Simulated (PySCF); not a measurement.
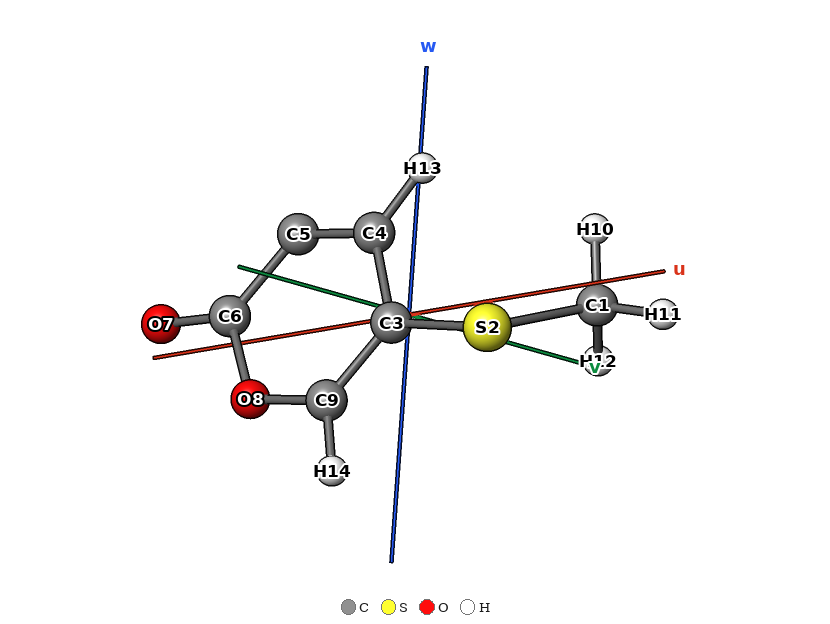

The lines u, v and w are the principal axes of the g tensor. Charge 0, doublet. Computed geometry: GFN2-xTB optimisation. No frequency run is at hand to confirm it as a minimum. Level of theory: UKS B3LYP, pcH-1 on C H O S, non-relativistic, mean-field spin-orbit, GIAO (PySCF 2.14.0).

Question: Along which axis does g lie farthest from the free-electron value?

Answer: Along v: the shift is 1349 ppm.

Give the principal values and shifts.

```
axis        g  shift (ppm)
   u  2.00295          628
   v  2.00367         1349
   w  2.00211         −206
```

Timing: the PySCF run behind this (14 atoms in its input) needed 90 s of wall time on one thread of Arm Neoverse V2, with a peak memory of 0.96 GiB. The host was shared with other jobs, which can slow a run.
